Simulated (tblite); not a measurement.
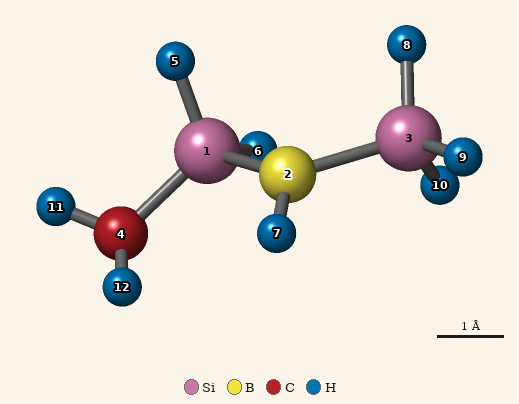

Figure 1. The starting structure (ball-and-stick view, seen at a tilt; atoms are numbered from 1 in the order of the input).

## Geometry relaxation, with input and output: CH8BSi2 (part 1 of 2)

System: CH8BSi2, multiplicity 2, SMILES [CH2][SiH2]B[SiH3].
Method: GFN2-xTB geometry optimisation, gas phase (tblite 0.8.0).

### Output
```
step      E/eV     max force
  0    -292.71193    1.118
  1    -292.76618    0.840
  2    -292.85524    0.637
  3    -292.90676    0.840
  4    -292.95450    0.765
  5    -292.97201    0.366
  6    -292.98378    0.349
  7    -292.99319    0.435
  8    -293.00983    0.380
  9    -293.01891    0.220
 10    -293.02506    0.190
 11    -293.03045    0.248
 12    -293.03584    0.324
 13    -293.04105    0.264
 14    -293.04493    0.146
 15    -293.04756    0.147
 16    -293.05073    0.214
 17    -293.05473    0.249
 18    -293.05773    0.165
 19    -293.05946    0.110
 20    -293.06085    0.140
 21    -293.06269    0.192
 22    -293.06557    0.223
 23    -293.06908    0.196
 24    -293.07187    0.134
 25    -293.07334    0.075
 26    -293.07428    0.089
 27    -293.07529    0.102
 28    -293.07648    0.125
 29    -293.07789    0.146
 30    -293.07938    0.122
 31    -293.08058    0.124
 32    -293.08126    0.079
 33    -293.08158    0.051
 34    -293.08182    0.045
 35    -293.08216    0.062
 36    -293.08277    0.085
 37    -293.08334    0.069
 38    -293.08387    0.066
 39    -293.08441    0.065
 40    -293.08524    0.103
 41    -293.08658    0.139
 42    -293.08834    0.132
 43    -293.09007    0.100
 44    -293.09158    0.136
 45    -293.09259    0.143
 46    -293.09374    0.250
 47    -293.09585    0.134
 48    -293.09886    0.064
 49    -293.10184    0.273
 50    -293.10362    0.103
 51    -293.10522    0.099
 52    -293.10670    0.094
 53    -293.10818    0.088
 54    -293.11030    0.081
 55    -293.11160    0.075
 56    -293.11077    0.351
 57    -293.11281    0.096
 58    -293.11332    0.073
 59    -293.11459    0.042
 60    -293.11623    0.092
 61    -293.11727    0.181
 62    -293.11836    0.125
 63    -293.11992    0.100
 64    -293.12103    0.076
 65    -293.12182    0.178
 66    -293.12363    0.143
 67    -293.12469    0.083
 68    -293.12569    0.075
 69    -293.12687    0.064
 70    -293.12725    0.055
 71    -293.12765    0.072
 72    -293.12798    0.050
 73    -293.12850    0.054
 74    -293.12907    0.068
 75    -293.12959    0.053
 76    -293.12997    0.034
 77    -293.13014    0.042
 78    -293.13033    0.069
 79    -293.13050    0.043
 80    -293.13090    0.032
 81    -293.13119    0.060
 82    -293.13191    0.086
 83    -293.13239    0.068
 84    -293.13274    0.050
 85    -293.13303    0.054
 86    -293.13336    0.055
 87    -293.13374    0.054
 88    -293.13404    0.039
 89    -293.13421    0.027
 90    -293.13437    0.028
 91    -293.13450    0.029
 92    -293.13462    0.030
 93    -293.13474    0.030
 94    -293.13490    0.034
 95    -293.13503    0.036
 96    -293.13513    0.029
 97    -293.13523    0.035
 98    -293.13534    0.037
 99    -293.13546    0.035
100    -293.13558    0.034
101    -293.13569    0.023
102    -293.13580    0.026
103    -293.13592    0.032
104    -293.13610    0.038
105    -293.13634    0.043
106    -293.13663    0.039
107    -293.13692    0.040
108    -293.13718    0.039
109    -293.13743    0.052
110    -293.13775    0.053
111    -293.13824    0.064
112    -293.13904    0.104
113    -293.14036    0.129
114    -293.14257    0.143
115    -293.14507    0.161
116    -293.14629    0.296
117    -293.14830    0.206
118    -293.14773    0.451
119    -293.15476    0.177
120    -293.15535    0.493
121    -293.16069    0.211
122    -293.16556    0.161
123    -293.17570    0.163
124    -293.18152    0.485
125    -293.18424    0.134
126    -293.18554    0.154
127    -293.18788    0.229
128    -293.19157    0.289
129    -293.19886    0.283
130    -293.20814    0.313
131    -293.22022    0.376
132    -293.22840    0.563
133    -293.24073    0.776
134    -293.25651    1.042
135    -293.27762    1.314
136    -293.30916    1.616
137    -293.36099    1.857
138    -293.44270    2.571
139    -293.56154    2.524
140    -293.74439    3.219
141    -293.89179    2.356
142    -294.11153    2.587
143    -294.29266    1.477
144    -294.37815    1.818
145    -294.46022    0.890
146    -294.49920    0.446
147    -294.52616    0.302
148    -294.54538    0.347
149    -294.55663    0.351
150    -294.57150    0.432
151    -294.59141    0.374
152    -294.59880    0.282
153    -294.60649    0.188
154    -294.61144    0.172
155    -294.61544    0.158
156    -294.61865    0.118
157    -294.62054    0.071
158    -294.62147    0.069
159    -294.62220    0.068
160    -294.62296    0.079
161    -294.62375    0.071
162    -294.62445    0.069
163    -294.62493    0.055
164    -294.62522    0.038
165    -294.62541    0.033
166    -294.62556    0.041
167    -294.62568    0.032
168    -294.62577    0.020
169    -294.62583    0.019
170    -294.62589    0.024
171    -294.62597    0.031
172    -294.62607    0.035
173    -294.62619    0.031
174    -294.62630    0.026
175    -294.62641    0.025
176    -294.62650    0.027
177    -294.62659    0.025
178    -294.62669    0.027
179    -294.62682    0.033
180    -294.62701    0.047
181    -294.62721    0.047
182    -294.62738    0.032
183    -294.62751    0.031
184    -294.62765    0.037
185    -294.62783    0.035
186    -294.62805    0.036
187    -294.62826    0.044
188    -294.62841    0.034
189    -294.62850    0.031
190    -294.62858    0.033
191    -294.62866    0.024
192    -294.62875    0.028
193    -294.62884    0.029
194    -294.62894    0.035
195    -294.62907    0.043
196    -294.62923    0.046
197    -294.62941    0.049
198    -294.62960    0.051
199    -294.62984    0.050
200    -294.63013    0.043
201    -294.63013    0.043
202    -294.63218    0.077
203    -294.63240    0.031
204    -294.63270    0.009
205    -294.63278    0.018
206    -294.63281    0.004
```

### Trajectory as extended XYZ (Å, eV, eV/Å), 27 frames, from step=0 to step=206
```
12
Properties=species:S:1:pos:R:3:forces:R:3 step=0 energy=-292.71193
Si    1.0201    0.3648    0.2375   -0.3200   0.1330  -0.0190
B    -0.4411   -0.3397   -0.8561   -0.3120  -0.9760   0.4480
Si   -2.2086    0.4105   -0.4827    0.6660   0.3420   0.3650
C     2.3253   -0.8824    0.5995    0.3120   0.0650  -0.8810
H     1.5025    1.5723   -0.4497    0.2900   0.2520   0.1170
H     0.4602    0.8061    1.5314    0.0500   0.0840   0.0310
H    -0.4170   -1.4383   -1.3057    0.2200   0.3790  -0.1550
H    -2.0866    1.8822   -0.5857   -0.4090  -0.1020  -0.0410
H    -3.2246   -0.1513   -1.3499   -0.4960   0.0670  -0.0760
H    -2.5002    0.1344    0.9621   -0.1120   0.0300  -0.4820
H     3.3436   -0.5096    0.4822   -0.1490  -0.4330   0.2300
H     2.1703   -1.8780    0.1821    0.2620   0.1580   0.4630
12
Properties=species:S:1:pos:R:3:forces:R:3 step=8 energy=-293.00983
Si    1.0153    0.3809    0.2250   -0.1350  -0.1320  -0.0690
B    -0.4733   -0.4515   -0.7652   -0.0330   0.0850  -0.0450
Si   -2.2121    0.4100   -0.4967    0.2790   0.0610   0.2500
C     2.3769   -0.8470    0.4102    0.0340  -0.0010   0.0540
H     1.5539    1.6079   -0.3932    0.0500   0.0390   0.0170
H     0.5035    0.8354    1.5489    0.1510  -0.0540  -0.0320
H    -0.3493   -1.4518   -1.3786    0.0050   0.1760   0.1030
H    -2.1918    1.8852   -0.6131   -0.0540  -0.1600  -0.0400
H    -3.3099   -0.0706   -1.3169   -0.3280  -0.0370  -0.1670
H    -2.5760    0.1408    0.9155   -0.1030   0.0300  -0.1160
H     3.4068   -0.5637    0.5376    0.0350  -0.0800  -0.0370
H     2.1999   -1.9048    0.2915    0.0990   0.0740   0.0820
12
Properties=species:S:1:pos:R:3:forces:R:3 step=16 energy=-293.05073
Si    1.0380    0.3680    0.2020   -0.0190  -0.0450   0.0310
B    -0.4900   -0.4121   -0.7655    0.0020  -0.0540   0.0340
Si   -2.2590    0.3841   -0.5017    0.1240   0.1190   0.1270
C     2.4145   -0.8450    0.4072    0.0570  -0.0660  -0.0050
H     1.5824    1.6088   -0.3713    0.0770   0.0620  -0.0910
H     0.6025    0.8008    1.5507    0.0030  -0.0220   0.0990
H    -0.3364   -1.4043   -1.3759   -0.0440   0.0480  -0.0340
H    -2.2378    1.8482   -0.6462   -0.0210   0.0540  -0.0150
H    -3.3945   -0.0342   -1.3203   -0.1120  -0.1230  -0.1200
H    -2.6723    0.1471    0.8958   -0.0460  -0.0230  -0.0230
H     3.4511   -0.5830    0.5260   -0.0020   0.0730  -0.0340
H     2.2452   -1.9076    0.3640   -0.0200  -0.0240   0.0330
12
Properties=species:S:1:pos:R:3:forces:R:3 step=24 energy=-293.07187
Si    1.0589    0.3488    0.2231    0.0100   0.0290   0.0420
B    -0.5030   -0.3775   -0.7261   -0.1310   0.0120  -0.0250
Si   -2.2888    0.4052   -0.4944   -0.0900   0.0030   0.0190
C     2.4469   -0.8537    0.3930    0.0220  -0.0260   0.0350
H     1.6306    1.5610   -0.3992   -0.0270   0.0270   0.0110
H     0.6924    0.7547    1.6051   -0.0080   0.0400  -0.0060
H    -0.3783   -1.3256   -1.4061    0.0370  -0.0180  -0.0200
H    -2.2965    1.8702   -0.6771   -0.0300  -0.0610   0.0280
H    -3.3927   -0.0819   -1.3477    0.1110   0.0150  -0.0130
H    -2.7879    0.1415    0.8720    0.0370   0.0550  -0.0310
H     3.4769   -0.5572    0.4694    0.0520  -0.0080  -0.0510
H     2.2854   -1.9148    0.4529    0.0170  -0.0690   0.0110
12
Properties=species:S:1:pos:R:3:forces:R:3 step=32 energy=-293.08126
Si    1.0630    0.3290    0.2456    0.0520   0.0300   0.0510
B    -0.5187   -0.3625   -0.7063    0.0080   0.0050   0.0100
Si   -2.3098    0.4116   -0.4853   -0.0090  -0.0020  -0.0070
C     2.4625   -0.8689    0.4034    0.0060   0.0090  -0.0010
H     1.6238    1.5390   -0.3965   -0.0200  -0.0040   0.0070
H     0.7219    0.7676    1.6250   -0.0110  -0.0100  -0.0230
H    -0.3862   -1.2816   -1.4253    0.0130  -0.0100  -0.0040
H    -2.3531    1.8726   -0.6726    0.0040  -0.0210  -0.0020
H    -3.3452   -0.1118   -1.3970    0.0090   0.0180   0.0420
H    -2.8325    0.1739    0.8748   -0.0030  -0.0050  -0.0470
H     3.4957   -0.5665    0.3964   -0.0160   0.0030  -0.0440
H     2.3224   -1.9315    0.5028   -0.0330  -0.0140   0.0170
12
Properties=species:S:1:pos:R:3:forces:R:3 step=40 energy=-293.08524
Si    1.0730    0.3283    0.2686    0.0310   0.0660   0.0680
B    -0.5054   -0.3563   -0.6897   -0.0430   0.0080  -0.0280
Si   -2.2995    0.4103   -0.4886   -0.0950   0.0270   0.0280
C     2.4666   -0.8764    0.4105   -0.0130   0.0330  -0.0270
H     1.6094    1.5424   -0.3882    0.0090  -0.0190   0.0240
H     0.7177    0.7736    1.6424    0.0170  -0.0290  -0.0290
H    -0.3691   -1.2600   -1.4250    0.0290  -0.0470  -0.0180
H    -2.3701    1.8687   -0.6762    0.0460   0.0060  -0.0150
H    -3.3321   -0.1171   -1.3980    0.0120  -0.0140  -0.0230
H    -2.8604    0.1772    0.8545    0.0310  -0.0230   0.0150
H     3.4986   -0.5854    0.3078   -0.0310  -0.0420  -0.0230
H     2.3151   -1.9346    0.5468    0.0080   0.0350   0.0280
12
Properties=species:S:1:pos:R:3:forces:R:3 step=48 energy=-293.09886
Si    1.0822    0.3458    0.3204   -0.0190   0.0200  -0.0310
B    -0.4980   -0.3339   -0.6615    0.0270   0.0130  -0.0200
Si   -2.3111    0.4074   -0.4926    0.0050  -0.0560  -0.0300
C     2.4658   -0.8697    0.4048   -0.0380  -0.0260  -0.0150
H     1.6031    1.5581   -0.3443    0.0200   0.0240   0.0240
H     0.7255    0.7604    1.6970    0.0120  -0.0180   0.0160
H    -0.3110   -1.2144   -1.4161   -0.0440  -0.0160  -0.0040
H    -2.3660    1.8638   -0.7011    0.0050  -0.0010   0.0090
H    -3.3105   -0.1414   -1.4286    0.0250   0.0160  -0.0110
H    -2.9064    0.1609    0.8314    0.0280   0.0120   0.0340
H     3.4655   -0.6721    0.0593   -0.0230   0.0360  -0.0250
H     2.3048   -1.8942    0.6962    0.0010  -0.0050   0.0550
12
Properties=species:S:1:pos:R:3:forces:R:3 step=56 energy=-293.11077
Si    1.0807    0.3875    0.3525    0.0070  -0.0420  -0.0090
B    -0.4696   -0.3139   -0.6646   -0.0320  -0.0440  -0.0230
Si   -2.2944    0.3809   -0.5029   -0.0450   0.0320  -0.0070
C     2.4293   -0.8636    0.3833    0.0820  -0.2100   0.1200
H     1.6110    1.6211   -0.2629   -0.0040  -0.0080   0.0180
H     0.7268    0.7244    1.7507   -0.0080  -0.0120  -0.0470
H    -0.2792   -1.2034   -1.4083    0.0400   0.0190   0.0030
H    -2.3402    1.8356   -0.7101   -0.0260   0.0720  -0.0030
H    -3.2693   -0.1538   -1.4730    0.0160  -0.0090   0.0560
H    -2.8901    0.1521    0.8252    0.0040  -0.0250  -0.0300
H     3.3201   -0.7803   -0.2221   -0.1210  -0.0730   0.0820
H     2.3187   -1.8159    0.8971    0.0860   0.3000  -0.1610
12
Properties=species:S:1:pos:R:3:forces:R:3 step=64 energy=-293.12103
Si    1.0783    0.3869    0.3480    0.0310   0.0020   0.0280
B    -0.4642   -0.3072   -0.6853   -0.0020   0.0220  -0.0180
Si   -2.2888    0.3947   -0.5118   -0.0430  -0.0320  -0.0140
C     2.4282   -0.8594    0.3872    0.0420   0.0220  -0.0130
H     1.6207    1.6439   -0.2043   -0.0190  -0.0070  -0.0560
H     0.7311    0.6853    1.7500   -0.0660  -0.0050   0.0370
H    -0.2609   -1.2008   -1.4222   -0.0150   0.0440   0.0090
H    -2.3648    1.8514   -0.7113   -0.0020   0.0110   0.0060
H    -3.2604   -0.1615   -1.4719    0.0010   0.0110   0.0160
H    -2.8844    0.1389    0.8121    0.0300   0.0000  -0.0170
H     3.2226   -0.8681   -0.3392    0.0080  -0.0510   0.0100
H     2.3864   -1.7333    1.0136    0.0360  -0.0160   0.0130
12
Properties=species:S:1:pos:R:3:forces:R:3 step=72 energy=-293.12798
Si    1.0889    0.3755    0.3620   -0.0080  -0.0080   0.0080
B    -0.4603   -0.2747   -0.6932   -0.0110  -0.0210  -0.0090
Si   -2.2944    0.4062   -0.5238   -0.0090  -0.0090   0.0120
C     2.4528   -0.8587    0.3952   -0.0180  -0.0460   0.0020
H     1.6122    1.6382   -0.2020   -0.0020  -0.0050  -0.0040
H     0.7057    0.6502    1.7615    0.0190   0.0060  -0.0030
H    -0.2651   -1.1582   -1.4412    0.0210   0.0040  -0.0330
H    -2.4037    1.8627   -0.7073    0.0020   0.0030  -0.0150
H    -3.2587   -0.1715   -1.4788    0.0090   0.0260   0.0120
H    -2.8771    0.1335    0.8009    0.0100  -0.0120   0.0110
H     3.1635   -0.9587   -0.4089   -0.0160   0.0180   0.0170
H     2.4801   -1.6736    1.1004    0.0050   0.0420   0.0000
12
Properties=species:S:1:pos:R:3:forces:R:3 step=80 energy=-293.13090
Si    1.0790    0.3641    0.3632   -0.0020  -0.0010   0.0060
B    -0.4573   -0.2670   -0.7180   -0.0100  -0.0140  -0.0130
Si   -2.2907    0.4106   -0.5269   -0.0180  -0.0240  -0.0120
C     2.4432   -0.8690    0.3953    0.0020   0.0010   0.0130
H     1.6041    1.6343   -0.1878   -0.0110  -0.0040  -0.0020
H     0.6953    0.6234    1.7643    0.0190   0.0180   0.0000
H    -0.2537   -1.1313   -1.4863    0.0070   0.0160  -0.0260
H    -2.4202    1.8659   -0.7083    0.0260   0.0050   0.0160
H    -3.2687   -0.1548   -1.4753    0.0080  -0.0030   0.0220
H    -2.8427    0.1169    0.8075   -0.0050   0.0060  -0.0080
H     3.0868   -1.0373   -0.4523   -0.0090  -0.0010   0.0100
H     2.5687   -1.5850    1.1894   -0.0060   0.0010  -0.0060
12
Properties=species:S:1:pos:R:3:forces:R:3 step=88 energy=-293.13404
Si    1.0650    0.3518    0.3709    0.0140  -0.0160  -0.0120
B    -0.4598   -0.2737   -0.7299    0.0070  -0.0160   0.0020
Si   -2.2928    0.3948   -0.5238    0.0070   0.0050   0.0280
C     2.4357   -0.8738    0.4103    0.0300  -0.0170   0.0090
H     1.5741    1.6128   -0.2149    0.0150   0.0210  -0.0090
H     0.7145    0.6483    1.7714   -0.0210   0.0030   0.0030
H    -0.2351   -1.0823   -1.5509    0.0100   0.0080  -0.0170
H    -2.3801    1.8555   -0.6934   -0.0110  -0.0010  -0.0060
H    -3.2880   -0.1546   -1.4605    0.0000   0.0020  -0.0090
H    -2.8448    0.1130    0.8116   -0.0100  -0.0020   0.0150
H     3.0728   -1.0468   -0.4417   -0.0200  -0.0080   0.0200
H     2.5824   -1.5740    1.2158   -0.0210   0.0230  -0.0240
```

Run time: the GFN2-xTB geometry optimisation behind this (12 atoms in its input) took 4.6 s of wall time on one thread of Arm Neoverse V1. The host was shared with other jobs, which can slow a run.
